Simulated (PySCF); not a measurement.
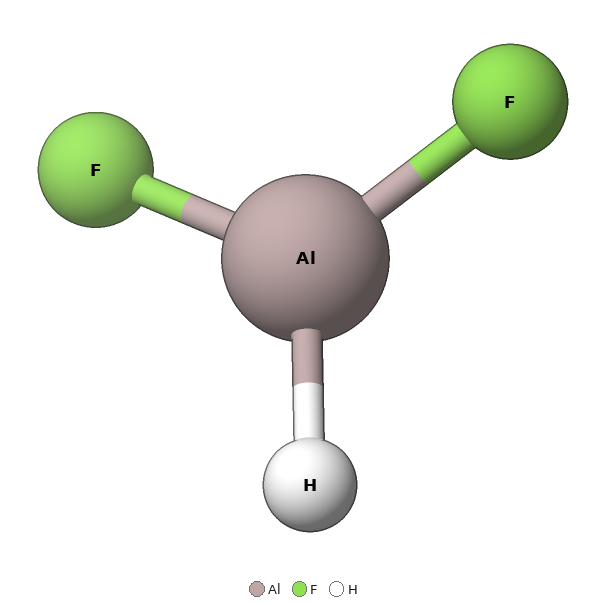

Computed geometry: PBE0-D4/def2-TZVP optimisation. No frequency run is at hand to confirm it as a minimum. Properties computed with RHF-CCSD(T), frozen core/def2-TZVPP, density fitting (PySCF 2.14.0).

What does the calculation give?

The species is AlF2H.
- T1 diagnostic: 0.013

Time and hardware: the CCSD(T)/def2-TZVPP run behind this (4 atoms in its input) took 39 s of wall time on 4 threads of Arm Neoverse V1. The host was shared, so the time is rough.
